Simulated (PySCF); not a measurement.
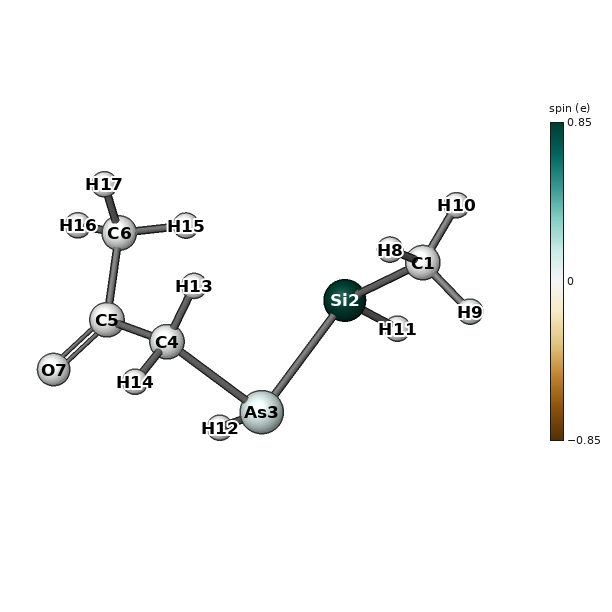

Atoms are coloured by their Mulliken spin populations. The species is neutral and a spin doublet. The geometry was computed by an optimisation with GFN2-xTB. No frequency run is at hand to confirm it as a minimum. Level of theory: UKS B3LYP, def2-TZVP-core on As, pcH-1 on C H O Si, non-relativistic (PySCF 2.14.0).

Give the Mulliken spin populations atom by atom.

| atom | value (e) |
| --- | --- |
| C1 | 0.00 |
| Si2 | 0.84 |
| As3 | 0.09 |
| C4 | 0.01 |
| C5 | 0.00 |
| C6 | 0.01 |
| O7 | 0.01 |
| H8 | 0.00 |
| H9 | 0.02 |
| H10 | 0.00 |
| H11 | 0.00 |
| H12 | 0.00 |
| H13 | 0.00 |
| H14 | 0.00 |
| H15 | 0.01 |
| H16 | 0.00 |
| H17 | 0.00 |

Mulliken values depend strongly on the basis set. The geometry is semi-empirical. Around As, Si such bond lengths and angles can be off by a tenth of an ångström or more and by several degrees, and values that hang on the shape move with them.

Run time: the PySCF run behind this (17 atoms in its input) took 4.5 min on one thread of Arm Neoverse V1, with a peak memory of 1.5 GiB. The host was shared with other jobs, which can slow a run.
